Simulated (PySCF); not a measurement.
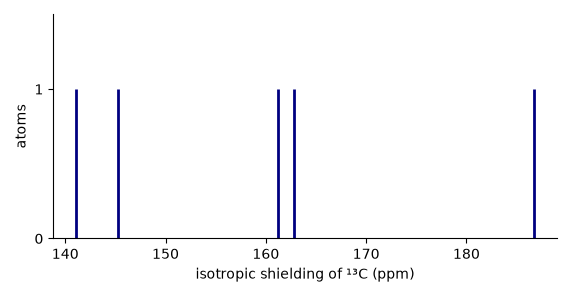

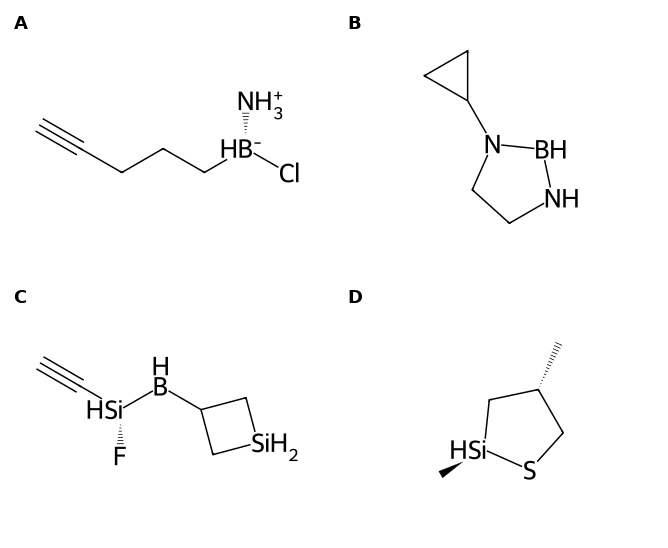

The sticks are computed shieldings of one of the molecules, for one fixed geometry (GFN2-xTB) with near-equal lines merged to their mean. Low shielding means a high chemical shift. Method: GIAO PBE0/pcSseg-1 NMR shielding, non-relativistic, gas phase (PySCF 2.14.0).

### Which molecule gives this pattern?

D, `C[C@@H]1CS[Si@@H](C)C1`. Its 5 C atoms give lines at 141.1, 145.3, 161.2, 162.8, 186.7 ppm.

The geometry is semi-empirical. Around B, Si such bond lengths and angles can be off by a tenth of an ångström or more and by several degrees, and values that hang on the shape move with them.

Time and hardware: 4 timed runs behind this (PBE0/pcSseg-1 NMR shielding; inputs of 19 atoms) needed 54 to 94 s of wall time each, on one thread of Arm Neoverse N1. The hosts were shared, so the times are rough.
